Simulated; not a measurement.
# Band structure of 1T-CaCl₂ monolayer

1T-CaCl₂ monolayer, with a = 4.071 Å in the plane. These bands were taken from a PBE calculation by the program (a plane-wave cutoff of 420 eV and 12 × 12 × 1 k-points). Zero is the top of the valence band.

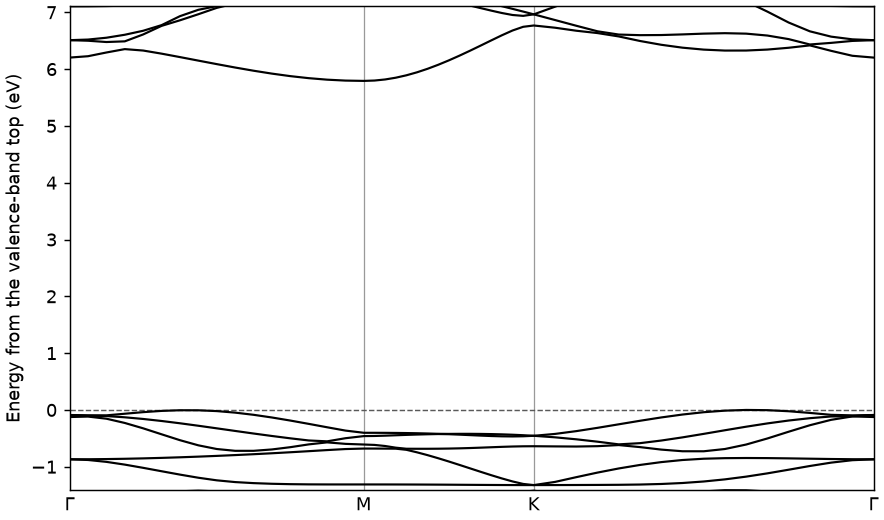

On the lines shown, the highest filled state is between Γ and K (about 38 % of the way from Γ), the lowest empty one at M. That makes an indirect gap of 5.79 eV. Vertical transitions start at 6.05 eV, between M and Γ (about 31 % of the way from M). Another maximum, between Γ and M (about 38 % of the way from Γ), lies only 5 meV lower. Gaps from PBE tend to fall short of measured ones, often by a third or more.

Run time: 9.7 s on 2 threads of Arm Neoverse V1, shared host (SCF, bands and DOS, PBE-D3(BJ), CaCl2, 3 atoms, k-mesh 12×12×1, cutoff 420 eV).
